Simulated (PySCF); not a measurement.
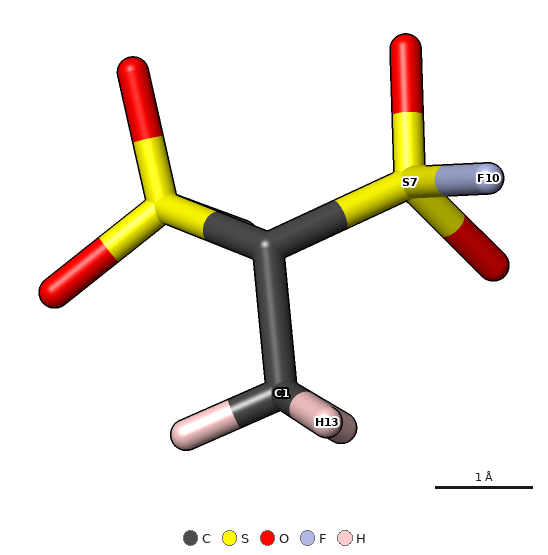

*The input geometry (stick view, seen at a tilt; atoms are numbered from 1 in the order of the input).*

## C$_{2}$H$_{3}$F$_{2}$O$_{4}$S$_{2}$ (charge −1): NMR shielding calculation

C$_{2}$H$_{3}$F$_{2}$O$_{4}$S$_{2}$, charge −1, computed with GIAO PBE0/pcSseg-0 NMR shielding, non-relativistic, IEF-PCM tetrahydrofuran (PySCF 2.14.0).

The geometry comes from this level: GFN2-xTB. It belongs to a series of runs on one base structure; here: solvent tetrahydrofuran; PBE0/pcSseg-0; guess sap. Figures and captions count atoms from 1; the log counts them from 0 in places.

## The program's output
```
final grid: 130064 points
cycle   1  E = -1365.5266546710  dE =  3.990e+00  |g| = 3.594e+00  |ddm| = 1.231e+01
cycle   2  E = -1318.9088504256  dE =  4.662e+01  |g| = 1.097e+01  |ddm| = 2.282e+01
cycle   3  E = -1363.4657134880  dE = -4.456e+01  |g| = 5.230e+00  |ddm| = 1.926e+01
cycle   4  E = -1370.2497848400  dE = -6.784e+00  |g| = 2.496e+00  |ddm| = 9.077e+00
cycle   5  E = -1371.0057215856  dE = -7.559e-01  |g| = 1.399e+00  |ddm| = 3.357e+00
cycle   6  E = -1371.3537637645  dE = -3.480e-01  |g| = 6.439e-01  |ddm| = 1.934e+00
cycle   7  E = -1371.4331123454  dE = -7.935e-02  |g| = 3.554e-01  |ddm| = 9.342e-01
cycle   8  E = -1371.4548608531  dE = -2.175e-02  |g| = 1.562e-01  |ddm| = 7.588e-01
cycle   9  E = -1371.4590926807  dE = -4.232e-03  |g| = 3.070e-02  |ddm| = 2.269e-01
cycle  10  E = -1371.4592545252  dE = -1.618e-04  |g| = 1.258e-02  |ddm| = 5.713e-02
cycle  11  E = -1371.4592853585  dE = -3.083e-05  |g| = 2.755e-03  |ddm| = 1.807e-02
cycle  12  E = -1371.4592867080  dE = -1.349e-06  |g| = 1.146e-03  |ddm| = 4.816e-03
cycle  13  E = -1371.4592869054  dE = -1.974e-07  |g| = 5.126e-04  |ddm| = 1.954e-03
cycle  14  E = -1371.4592869552  dE = -4.982e-08  |g| = 1.052e-04  |ddm| = 9.430e-04
cycle  15  E = -1371.4592869575  dE = -2.309e-09  |g| = 4.613e-05  |ddm| = 2.029e-04
cycle  16  E = -1371.4592869579  dE = -4.402e-10  |g| = 1.820e-05  |ddm| = 9.890e-05
converged SCF energy = -1371.4592869579

GIAO shielding tensors (ppm)
atom      isotropic    diamagn.    paramagn.     s11        s22        s33       span
  0 C      179.232     246.157     -66.924    169.053    172.285    196.358     27.305
  1 C       85.361     274.801    -189.441     36.931     92.741    126.410     89.479
  2 S       89.399    1042.803    -953.404    -52.187    119.159    201.224    253.412
  3 O       48.277     400.682    -352.405    -90.498      8.628    226.701    317.199
  4 O       73.194     399.931    -326.738    -39.121     38.674    220.028    259.150
  5 F       88.527     473.778    -385.251    -96.779    -34.271    396.631    493.410
  6 S       90.310    1041.713    -951.402    -66.267    115.253    221.945    288.212
  7 O       64.796     402.368    -337.572    -24.861      6.542    212.707    237.568
  8 O       55.002     402.088    -347.087    -76.411      7.249    234.167    310.578
  9 F       70.337     475.155    -404.819   -140.099    -55.031    406.140    546.240
 10 H       30.196      28.117       2.079     23.875     30.154     36.559     12.684
 11 H       30.483      25.934       4.549     25.543     30.380     35.526      9.983
 12 H       30.508      28.048       2.460     25.304     27.427     38.793     13.489
```

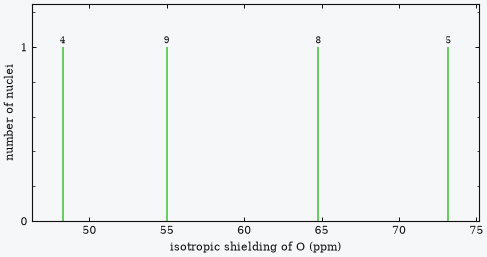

*Isotropic shieldings of the oxygen nuclei in this fixed geometry, labelled by atom number; shielding grows to the right, so chemical shift grows to the left.*

The least shielded is O4 (48.3 ppm), the most shielded O5 (73.2 ppm).

This output came from the following input.

## Input
```
{"job": {"kind": "nmr", "xc": "PBE0", "basis": "pcSseg-0", "solvent": "tetrahydrofuran", "pop": false, "scf": {"guess": "sap"}}, "charge": -1, "multiplicity": 1}
C     -0.107090     1.209348    -0.915063
C      0.030301    -0.272801    -0.661080
S     -1.331391    -0.810032     0.233882
O     -1.385039    -2.217828     0.457632
O     -2.558917    -0.204581    -0.214669
F     -1.154802    -0.159054     1.804286
S      1.297811    -0.516004     0.494519
O      1.388421    -1.817706     1.064434
O      1.669990     0.607272     1.306024
F      2.579852    -0.530081    -0.628641
H     -1.125221     1.402933    -1.245362
H      0.098112     1.800410    -0.019747
H      0.593583     1.508611    -1.693943
```

The first line tells a small driver script what to run in PySCF; the rest is the geometry in Å.

Run as:
```bash
OMP_NUM_THREADS=1 python <driver script> task.json out
```

## Summary

- outcome: converged
- total energy: −1371.459287 hartree
- HOMO: −6.85 eV
- LUMO: −0.28 eV
- isotropic shielding, C: 85.4 to 179.2 ppm
- isotropic shielding, S: 89.4 to 90.3 ppm
- isotropic shielding, O: 48.3 to 73.2 ppm
- isotropic shielding, F: 70.3 to 88.5 ppm
- isotropic shielding, H: 30.2 to 30.5 ppm
- hardware: 1 CPU thread, shared host
- wall time: 15 s
- peak memory: 0.85 GiB

## Remarks

Settings chosen away from the usual ones: solvent tetrahydrofuran; PBE0/pcSseg-0; guess sap.

Hardware used: one thread of Arm Neoverse V2. The machine was shared with other jobs.
